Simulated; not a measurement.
```xyz
6

C     0.4372    0.2501    1.0008
Cl   -2.4764    1.1581   -0.1728
F     1.5740   -0.4537    1.0653
F    -0.8075   -1.0199   -1.3665
Si   -0.7907    0.0407   -0.1608
H     0.3191    1.0170    1.7743
```

Geometry: PBE0-D3(BJ)/def2-SVP.

Method: isolated molecule in a Gaussian basis; Kohn-Sham density functional theory, functional PBE0.

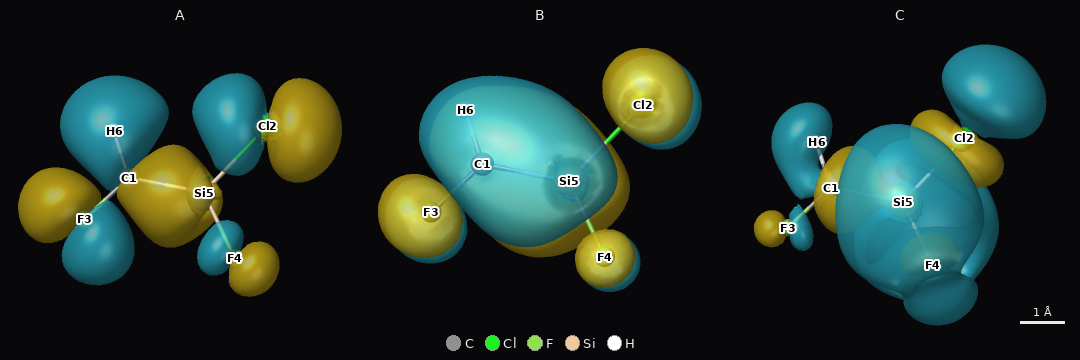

CHClF₂Si (SMILES F/C=[Si](\F)Cl). Three frontier orbitals at ±0.05 Å⁻³ᐟ² (yellow and cyan are the two phases), in no order.

Q: Which picture is the HOMO−1, the HOMO and the LUMO?

A: A is the HOMO−1 (−10.25 eV). Its weight (Hirshfeld) is mainly on F3 (about 35 %), C1 (about 25 %), Cl2 (about 15 %), Si5 (about 15 %) and H6 (about 10 %); it is symmetric in the molecular plane (an in-plane orbital: σ, lone-pair or in-plane π type). B is the HOMO (−6.53 eV). Its weight (Hirshfeld) is mainly on C1 (about 40 %), Si5 (about 35 %) and F3 (about 15 %); it changes sign across the molecular plane (π type); π-bonding across C1–Si5; π-antibonding (a node) across C1–F3. C is the LUMO (−1.57 eV). By Hirshfeld shares it lies mainly on Si5 (about 55 %), Cl2 (about 20 %), C1 (about 10 %) and F4 (about 10 %); it is symmetric in the molecular plane (an in-plane orbital: σ, lone-pair or in-plane π type).

Q: What is the HOMO–LUMO gap?

A: 4.96 eV between the orbital energies.

Cost: the run behind this (6 atoms in its input) needed 10 s of wall time on one thread of Arm Neoverse V2. Command: `dft run input.yaml --threads 1 --pin off --max-ram 2610MiB --events-out events.jsonl --progress --plain --runs-dir runs`. The host was shared, so the time is rough. The program was a development build.
